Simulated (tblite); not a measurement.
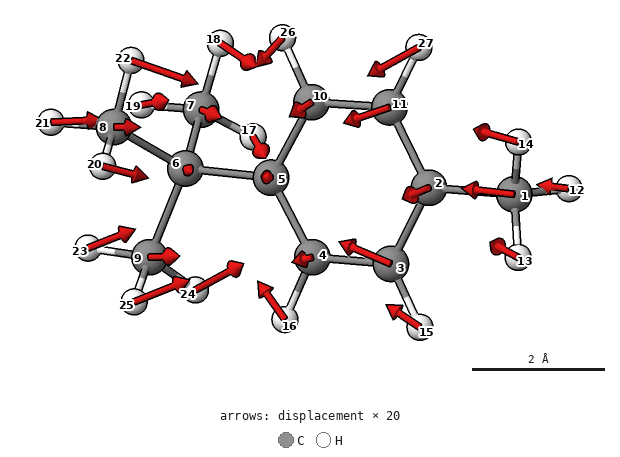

This is a relaxation of C11H16. The starting structure is drawn; red arrows show the displacements, magnified 20 times. The two geometries are superimposed by the best rigid fit.

A ball-and-stick model, seen at a tilt.

Computed with tblite, GFN2-xTB geometry optimisation, gas phase. 

Describe the change and its energy.

After 26 geometry steps the energy has fallen by 11.3 kJ/mol. The largest moves after the best rigid fit, 0.056 Å, are those of H22 and H24. Largest moves by element: H 0.056 Å, C 0.048 Å. Some distances before and after: C4–H16 1.105 → 1.078 Å, C3–C4 1.411 → 1.384 Å, C5–C6 1.543 → 1.521 Å, C10–C11 1.400 → 1.381 Å. Cost: 0.27 s on 2 threads of Intel(R) Xeon(R) Platinum 8488C, on a shared host.
